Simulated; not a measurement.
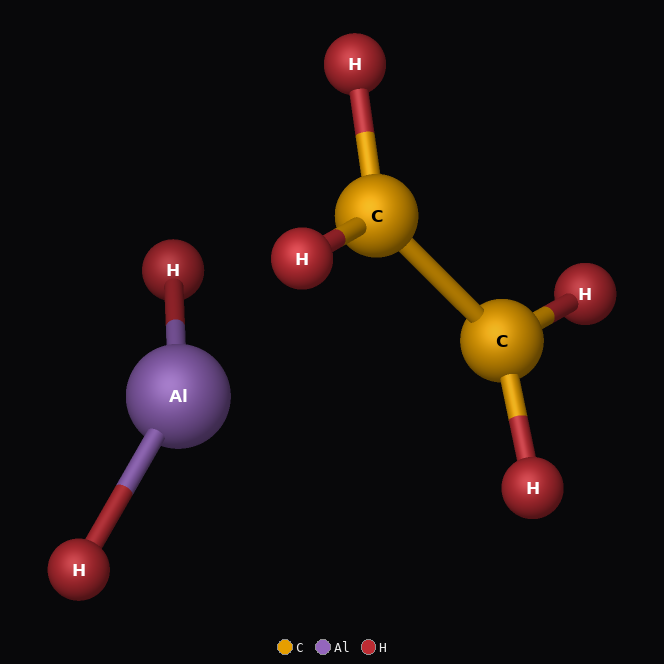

State: charge +1, singlet. Computed geometry: PBE0-D4/def2-TZVP optimisation. No frequency run is at hand to confirm it as a minimum. Method: RKS PBE0-D4/def2-TZVPP.

> What is the dispersion correction?

−9.0 kJ/mol.

> Estimate the LUMO energy (Kohn–Sham orbital).

−8.29 eV.

> Estimate the HOMO energy (Kohn–Sham orbital).

−14.38 eV.

The PBE0-D4/def2-TZVPP run behind this (9 atoms in its input) took 2.5 s on 2 threads of Arm Neoverse V1. The host was shared, and the program was a development build.
